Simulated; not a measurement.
## Run report: AcBr2, single-point calculation

AcBr2 (I4/mmm, 3 atoms in the cell), set up with DFT, PBE, plane waves, PAW.

The structure was built on a prototype by a generator; it need not be a known phase.

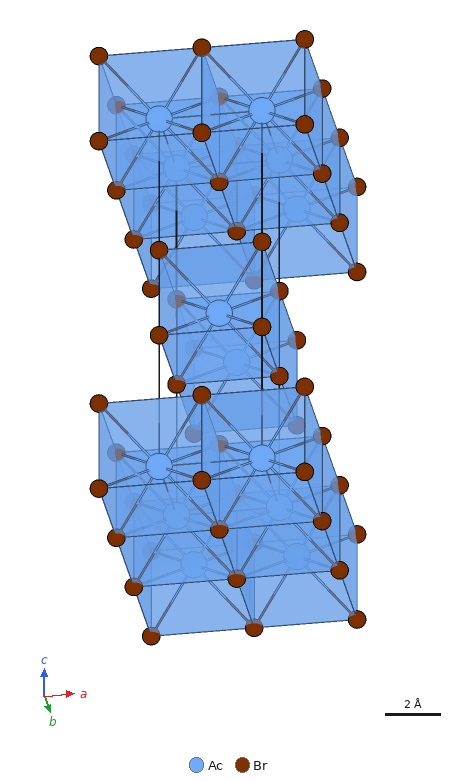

**Figure 1.** The structure as given in the input (polyhedral view of the cell 2 times as large as that of the calculation, set on its symmetry axes, repeated 1 × 2 × 1, seen at an oblique angle; polyhedra are completed across the faces of the cell).

Input
```yaml
crystal:
  lattice:
    - [-1.9315385181, 1.9315385181, 7.3226878187]
    - [1.9315385181, -1.9315385181, 7.3226878187]
    - [1.9315385181, 1.9315385181, -7.3226878187]
  atoms:
    - { symbol: Ac, position: [0.0, 0.0, 0.0] }
    - { symbol: Br, position: [0.3776516062, 0.3776516062, 0.0] }
    - { symbol: Br, position: [0.6223483938, 0.6223483938, 0.0] }
basis:
  ecutwfc: 600
  ecutrho_ratio: 5
  ENCUT: 400
kpoints:
  mp_grid: { grid: [12, 12, 12] }
hamiltonian:
  xc: pbe
scf:
  occupations: { method: gaussian, width: 0.05 }
  max_iter: 60
output:
  forces: true
  stress: true
```

Launch command:
```bash
dft run input.yaml --threads 2 --pin off --max-ram 3072MiB --backend cpu --events-out ev --progress --plain --runs-dir out
```

Output
```
Error: YAML parse error: error: line 13 column 3: unknown field `ENCUT`, expected one of ecutwfc, ecutrho_ratio, smooth_cutoff_half_width, xc_grid, low_memory, fft_grid_basis, precision, gaussian, splines
  --> <input>:13:3
   |
11 |   ecutwfc: 600
12 |   ecutrho_ratio: 5
13 |   ENCUT: 400
   |   ^ unknown field `ENCUT`, expected one of ecutwfc, ecutrho_ratio, smooth_cutoff_half_width, xc_grid, low_memory, fft_grid_basis, precision, gaussian, splines
14 | kpoints:
15 |   mp_grid: { grid: [12, 12, 12] }
   |
```

Outcome

| quantity | value |
| --- | --- |
| outcome | refused by the program |
| space group (tolerance 0.01 Å) | I4/mmm (139) |
| hardware | 2 threads of Arm Neoverse V2, 24 GiB of memory available, shared host |

Diagnosis

The input was spoiled on purpose: a keyword of another program (`basis.ENCUT`). The program refused the input: “YAML parse error: error: line 13 column 3: unknown field `ENCUT`, expected one of ecutwfc, ecutrho_ratio, smooth_cutoff_half_width, xc_grid, low_memory, fft_grid_basis, precision, gaussian, splines --> <input>:13:3 | 11 | ecutwfc: 600 12 | ecutrho_ratio: 5 13 | ENCUT: 400 | ^ unknown field `ENCUT`, expected one of …”

Time and hardware: the run behind this (3 atoms in its input) lasted 0.02 s of wall time on 2 threads of Arm Neoverse V2. The machine was shared with other jobs. The program was a development build.
